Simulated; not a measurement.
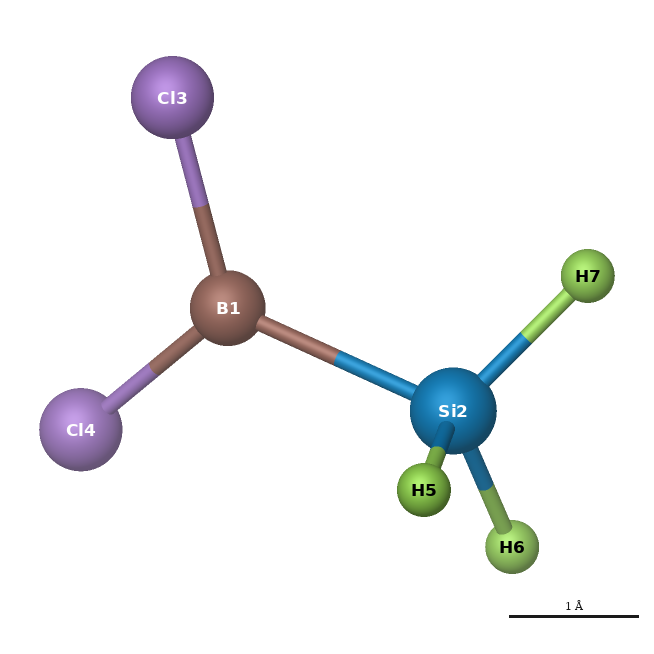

Computed geometry: PBE0-D4/def2-TZVP optimisation.

> How are the neighbours of atom 2 arranged?

Si2 has 4 neighbours (B1 at 2.02, H5 at 1.49, H6 at 1.49, H7 at 1.49 Å); the arrangement is tetrahedral.

> Describe the coordination of atom 1.

B1 has 3 neighbours (Si2 at 2.02, Cl3 at 1.74, Cl4 at 1.74 Å); the arrangement is trigonal planar.

Cost: the PBE0-D4/def2-TZVP relaxation behind this (7 atoms in its input) took 12 s of wall time on 4 threads (processor not recorded). The program was a development build.
